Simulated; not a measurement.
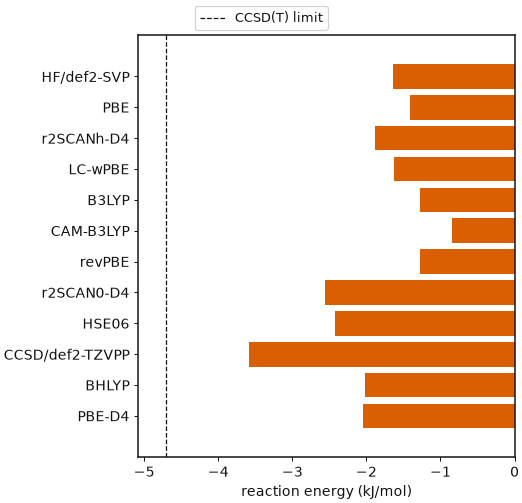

Electronic reaction energy of Si₂NH₇S (N[SiH]([SiH3])S) + H₂Se ([SeH2]) → Si₂NH₇Se (N[SiH]([SiH3])[SeH]) + H₂S (S) (SMILES in brackets) at several levels (functionals in def2-TZVPP unless a basis is named), isolated molecules at PBE0-D4 triple-zeta geometries, minima by their frequencies, no zero-point or thermal terms. The line is frozen-core CCSD(T) at the basis limit (MP2 extrapolated from triple and quadruple zeta, plus CCSD(T) less MP2 in a smaller set). No dispersion term is added to PBE, LC-wPBE, B3LYP, CAM-B3LYP, revPBE, HSE06 and BHLYP. The distance of HF/def2-SVP and CCSD/def2-TZVPP to the limit includes basis error.

### What range do the values span, the line included?

From −4.7 kJ/mol (CCSD(T) limit) to −0.8 kJ/mol (CAM-B3LYP).

### What do zero-point energy and temperature add?

Zero-point change 0.3 kJ/mol; at 298.15 K and 1 bar the CCSD(T) limit plus thermal terms gives an enthalpy of reaction of −3.5 and a free energy of −3.9 kJ/mol (harmonic PBE0-D4 modes, ideal gas).

Caveats: no scalar relativity up to krypton; outer-core shells are correlated without core-valence functions, which makes the correlated values less sure.
